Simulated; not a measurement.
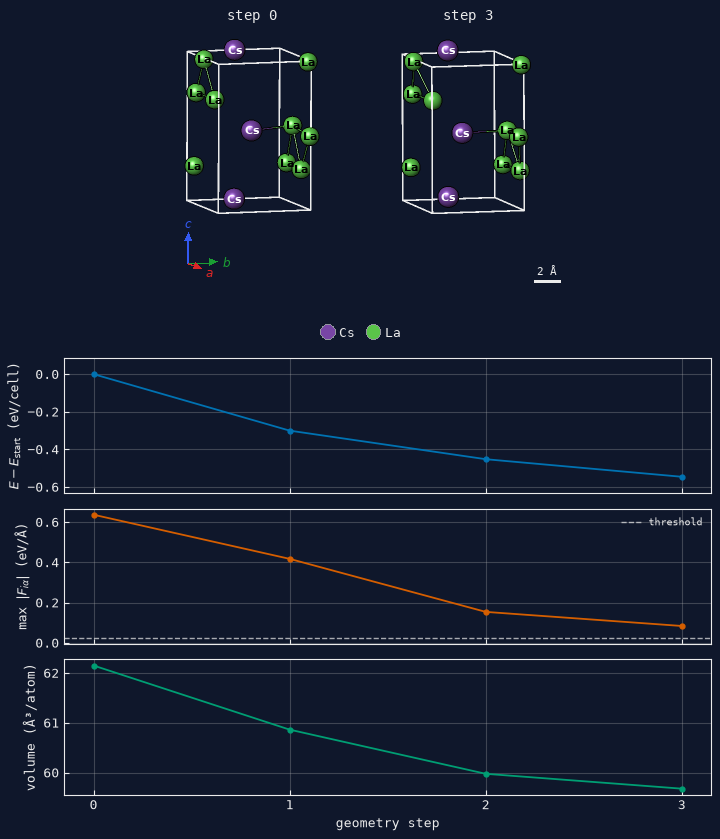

First and last geometry of a relaxation of solid CsLa₄ (a generated structure, set up in P1) (coarse preliminary run), with the history of the run. Style: ball-and-stick. Shown: the cell of the calculation, slightly off an axis.

All numbers below come from an electronic-structure code, DFT PBE, scalar-relativistic, plane waves, PAW.

Input
```yaml
crystal:
  lattice:
    - [-6.9786041716, -0.0336306108, -0.0613539512]
    - [-0.0688916295, 0.0663390247, -7.6022465831]
    - [-0.0582499266, -11.7167256034, 0.1023306632]
  atoms:
    - { symbol: Cs, position: [0.5037013838, 0.5261035051, 0.5016342408] }
    - { symbol: Cs, position: [0.0108257937, 0.5082757267, 0.0015330582] }
    - { symbol: La, position: [-0.0153318936, -0.0070426284, 0.4930864112] }
    - { symbol: La, position: [0.4690815127, 0.0193259508, 0.9876512392] }
    - { symbol: La, position: [0.2637102892, 0.0067389438, 0.7471918074] }
    - { symbol: La, position: [0.766852695, -0.0249899366, 0.2534109501] }
    - { symbol: La, position: [0.7669761241, 0.0359373338, 0.7425411062] }
    - { symbol: La, position: [0.2392538787, -0.0033883389, 0.25296786] }
    - { symbol: La, position: [0.9783425677, -0.027024423, 0.9934222979] }
    - { symbol: La, position: [0.5165876486, -0.0339361333, 0.5265610289] }
basis:
  ecutwfc: 420
kpoints:
  mp_grid: { grid: [4, 4, 2] }
hamiltonian:
  xc: pbe
scf:
  occupations: { method: gaussian, width: 0.2 }
  lower_state_search: "off"
output:
  forces: true
  stress: true
  eigenvalues: true
relax:
  adjacent_minimum: "off"
  f_tol: 0.025
  max_steps: 60
  cell: { stress_tol: 0.25 }
```

Command:
```bash
dft run input.yaml --threads 1 --pin off --max-ram 2560MiB --backend cpu --events-out ev --progress --plain --runs-dir out
```

Read the history and describe the run.

Answer. The run was cut off at its time limit before the relaxation converged, so the last structure is only a point on the way. Over 3 geometry steps the energy falls by 0.546 eV per cell of the calculation. The largest force component goes from 0.64 to 0.084 eV/Å. Pressure: −0.17 GPa at the start and 0.03 GPa at the end. The largest move relative to the cell is that of La6, 0.48 Å along [−1 3 0]. By element the largest moves are La 0.48 Å, Cs 0.31 Å. Cell: a 6.979 → 6.812 Å (−2.4 %), b 7.603 → 7.614 Å (+0.1 %), c 11.717 → 11.511 Å (−1.8 %), α 91.0° → 91.7°, β 89.4° → 89.9°, γ 89.0° → 90.6°. Volume −4.0 %. Among the contacts that change: Cs1–La10 4.272 → 3.892 Å, Cs1–La10 (another image) 3.355 → 3.724 Å, La8–La10 3.769 → 3.446 Å, La4–La6 3.777 → 3.457 Å. Among the angles between lasting bonds that change: La3–La7–La4 168.5° → 144.8°, La7–La3–La8 172.1° → 152.6°, La5–La3–La6 175.2° → 157.2°. The space group stays P1 (No. 1).

| step | E − E(0), meV/atom | largest force component, eV/Å | pressure, GPa | volume, Å³/atom |
| --- | --- | --- | --- | --- |
| 0 | 0.00 | 0.6367 | -0.17 | 62.150 |
| 1 | -30.03 | 0.4174 | -0.05 | 60.863 |
| 2 | -45.22 | 0.1540 | 0.03 | 59.977 |
| 3 | -54.57 | 0.0840 | 0.03 | 59.678 |

Time and hardware: the PBE cell relaxation behind this (10 atoms in its input) was stopped at its time limit after 7.4 min of wall time on one thread of Arm Neoverse V2, with a peak memory of 0.98 GiB. The host was shared, so the time is rough. The program was a development build.
